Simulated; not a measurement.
**C5HAlClF7O2 (SMILES FC(F)(F)C1=CC(C(F)(F)F)=[O+][Al-]([F])([Cl])[O]1): density, localisation and related maps**

Input file:

```
crystal:
  periodic: [false, false, false]
  atoms:
    - {symbol: F, position_ang: [-2.176469, 2.492231, 1.340869]}
    - {symbol: C, position_ang: [-1.631243, 1.327579, 1.626142]}
    - {symbol: F, position_ang: [-0.913773, 1.448186, 2.744007]}
    - {symbol: F, position_ang: [-2.600619, 0.439640, 1.851544]}
    - {symbol: C, position_ang: [-0.729774, 0.829582, 0.483972]}
    - {symbol: C, position_ang: [-0.092274, -0.391464, 0.648392]}
    - {symbol: C, position_ang: [0.748312, -0.877974, -0.342120]}
    - {symbol: C, position_ang: [1.443651, -2.227087, -0.093907]}
    - {symbol: F, position_ang: [2.216529, -2.567437, -1.104797]}
    - {symbol: F, position_ang: [0.525348, -3.177243, 0.087635]}
    - {symbol: F, position_ang: [2.185528, -2.153284, 1.011980]}
    - {symbol: O, position_ang: [1.007144, -0.319844, -1.442080]}
    - {symbol: Al, position_ang: [0.317751, 1.259661, -2.030878]}
    - {symbol: F, position_ang: [1.529405, 2.360218, -2.138178]}
    - {symbol: Cl, position_ang: [-0.963727, 0.928225, -3.638535]}
    - {symbol: O, position_ang: [-0.643680, 1.587524, -0.519284]}
    - {symbol: H, position_ang: [-0.241007, -0.958913, 1.555239]}
basis:
  gaussian: {orbitals: def2-TZVPP}
hamiltonian: {xc: pbe0, dispersion: d4}
output: {orbitals: {seedname: orbitals}}
```

Command:

```sh
dft run in.yaml --threads 11 --pin off --events-out ev --progress --plain --max-ram 174080MiB --backend cuda --devices 0, --max-vram 75GiB
```

Geometry: PBE0-D4/def2-TZVP.

Computed with an electronic-structure code, RKS PBE0-D4/def2-TZVPP.

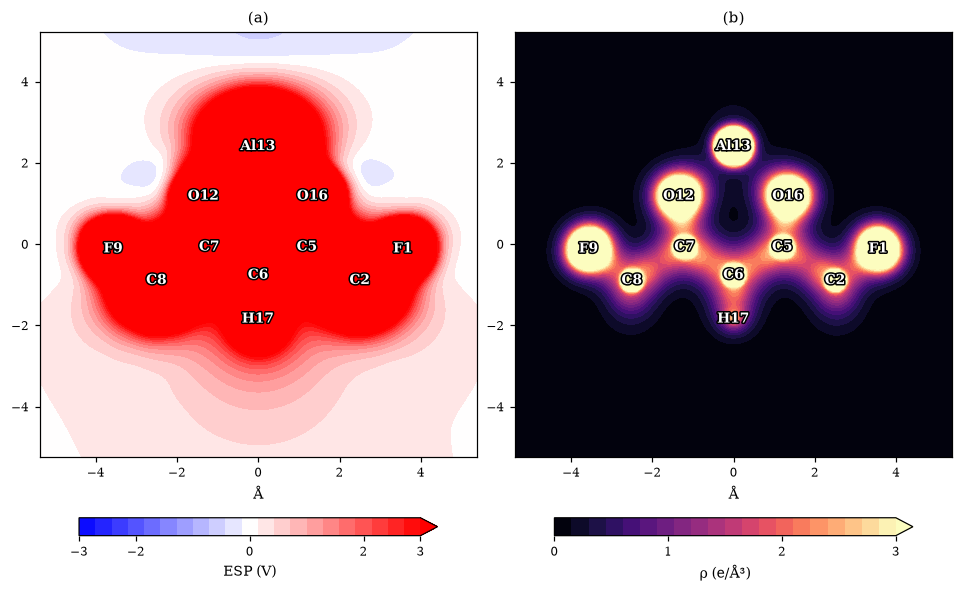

Figure 1. (a) electrostatic potential; (b) total electron density on the plane of atoms C7, O12 and Al13.

Question: Describe what can be read from this map.

Answer: The section cuts through F, C, O, Al and H sites.
C–O (1.26 Å): the density is about 3 e/Å³ at the midpoint.
C–F (1.32 Å): ρ at the midpoint is about 2.5 e/Å³.
C–C (1.39 Å): ρ at the midpoint is about 2.2 e/Å³.
Al–O (1.82 Å): ρ at the midpoint is about 0.67 e/Å³.
C–H (1.08 Å): ρ is about 2.1 e/Å³ halfway.
In this plane, outside the dense part of the molecule, the potential is most negative (−0.5 V) near Cl15, which lies off the plane.

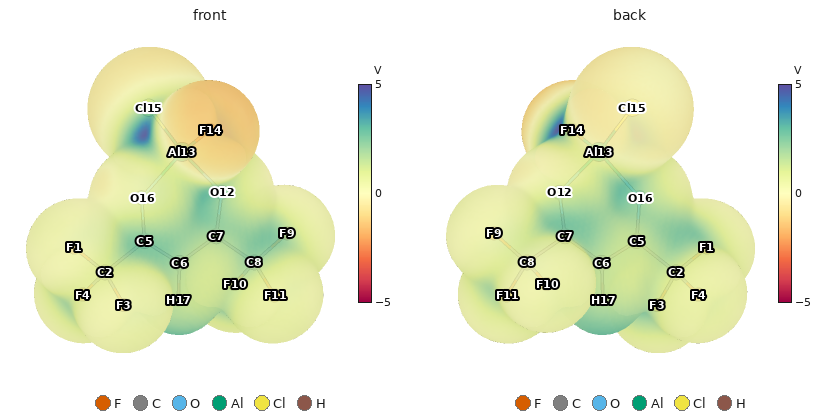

Figure 2. The molecular electrostatic potential painted on the density surface at 0.004 e/bohr³, seen from the front and from behind; red is negative and blue positive.

Question: Describe the electrostatic potential map.

Answer: The most negative region (about −1.4 V) lies over F14, the most positive (about +3.8 V) over Al13.

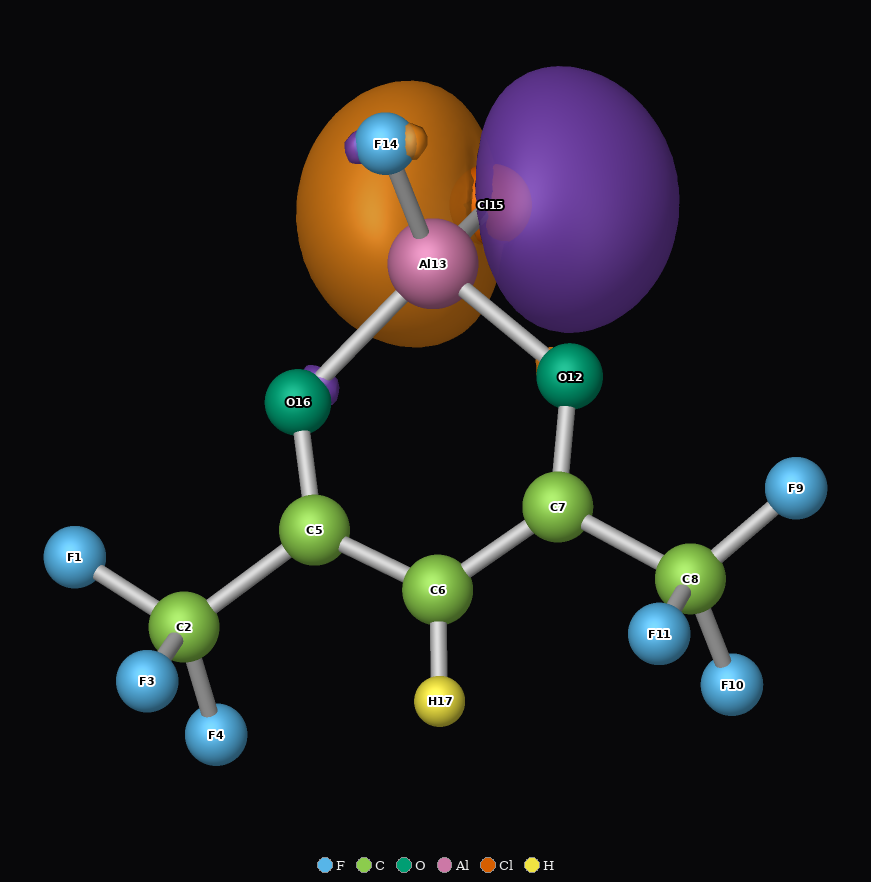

Figure 3. The HOMO−1 at ±0.1 Å⁻³ᐟ² (orange and purple are the two phases), seen at a tilt.

Question: What is the character of this orbital?

Answer: Its weight (Hirshfeld) is mainly on Cl15 (about 90 %); largely a lone pair of Cl15. Its energy is −9.37 eV.

Cost: the PBE0-D4/def2-TZVPP single point behind this (17 atoms in its input) needed 6.5 s of wall time on one NVIDIA H100 GPU, with 11 threads of AMD EPYC 7R13. The host was shared with other jobs. The program was a development build.
